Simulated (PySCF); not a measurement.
**C$_{4}$H$_{9}$AsSi (SMILES CC#C[SiH2][AsH]C): density, localisation and related maps**

Input

```
{"job": {"kind": "uv", "xc": "CAM-B3LYP", "basis": "def2-SVPD", "nstates": 8, "ntriplets": 3}, "charge": 0, "multiplicity": 1}
C      2.909526     0.577906     0.306432
C      1.746531     0.056191    -0.378069
C      0.794943    -0.387405    -0.971568
Si    -0.747691    -1.040075    -1.755206
As    -2.545791    -1.037929    -0.261693
C     -2.183492     0.746677     0.507531
H      3.754554     0.629815    -0.380229
H      2.703162     1.578080     0.688791
H      3.172246    -0.071730     1.141709
H     -1.034771    -0.160947    -2.905801
H     -0.441410    -2.390285    -2.255582
H     -1.754464    -1.783612     0.785554
H     -2.759671     0.891081     1.421768
H     -2.490904     1.514039    -0.203937
H     -1.127180     0.886186     0.732732
```

Run with:

```sh
OMP_NUM_THREADS=1 python probes_run.py task.json out
```

Geometry: GFN2-xTB.

All numbers below come from CAM-B3LYP/def2-SVPD, SCF density, gas phase (PySCF).

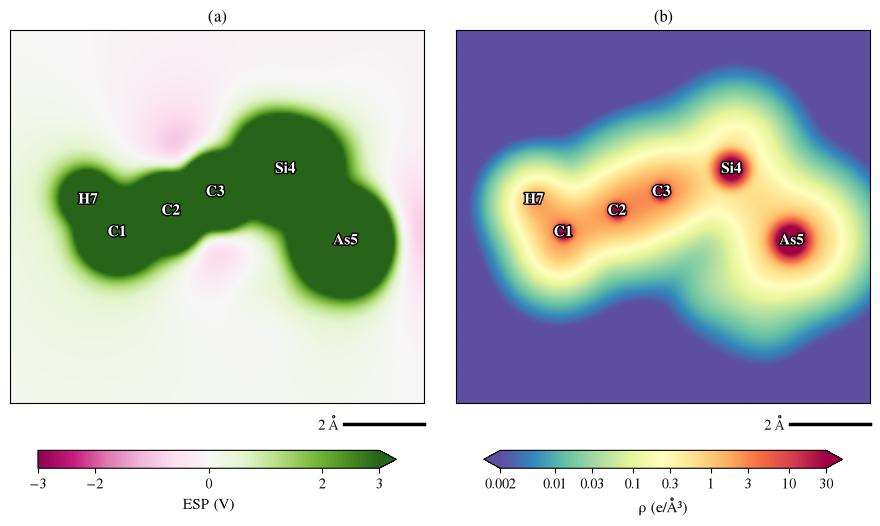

Figure 1. (a) molecular electrostatic potential; (b) electron density on the plane of atoms C3, Si4 and As5.

What do the fields say about this system?

Answer.
- The plane passes through C, Si, As and H nuclei.
- C–C (1.21 Å): ρ is about 2.7 e/Å³ halfway.
- C–Si (1.85 Å): ρ at the midpoint is about 0.93 e/Å³.
- Si–As (2.34 Å): ρ at the midpoint is about 0.69 e/Å³.
- C–H (1.09 Å): the density is about 2 e/Å³ at the midpoint.
- In this plane, outside the dense part of the molecule, the potential is most negative (−0.9 V) near C3.

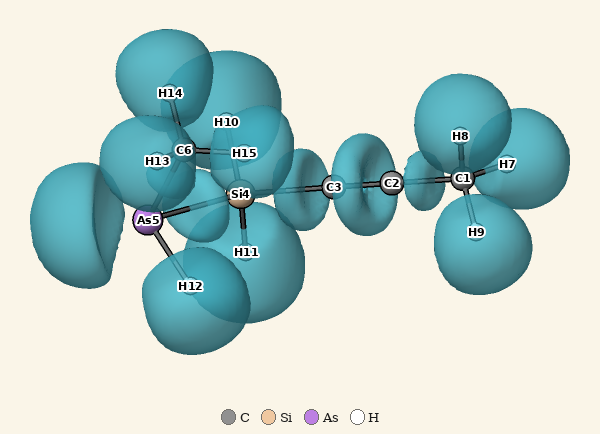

Figure 2. Isosurface of the ELF at 0.8 (cyan), seen from one side. Core shells and regions of very low density are left out.

Describe the localisation domains.

Answer. The ELF exceeds this value in one region between bonded As–C atoms (shared pairs), one region between bonded As–Si atoms (shared pairs), two regions between bonded C–C atoms (shared pairs), one region between bonded C–Si atoms (shared pairs), nine regions around hydrogen nuclei and one lobe on As, pointing away from the bonds (lone pairs).


C–C (1.21 Å): the ELF peaks at about 0.85 between the atoms: a short, multiple covalent bond. C–Si (1.85 Å): the ELF peaks at about 0.95 between the atoms: localised, covalent bonding.

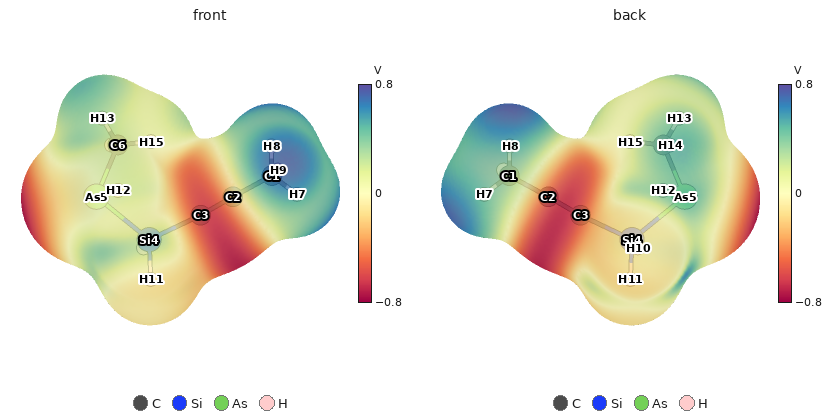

Figure 3. The molecular electrostatic potential painted on the density surface at 0.001 e/bohr³, seen from the front and from behind; the colour scale runs from red (negative) to blue (positive).

Which sites attract a positive test charge, and which a negative one?

Answer. A positive charge is drawn to the negative regions and a negative charge to the positive ones. The most negative region (about −0.7 V) lies over C3 and As5, the most positive (about +0.8 V) over H7, H8 and H9.

What dipole moment does the calculation give?

Answer. Its dipole moment is 2.07 D.

The TDDFT CAM-B3LYP/def2-SVPD run behind this (15 atoms in its input) took 2.3 min (wall time) on one thread of AMD EPYC, with a peak memory of 0.98 GiB. The host was shared, so the time is rough.
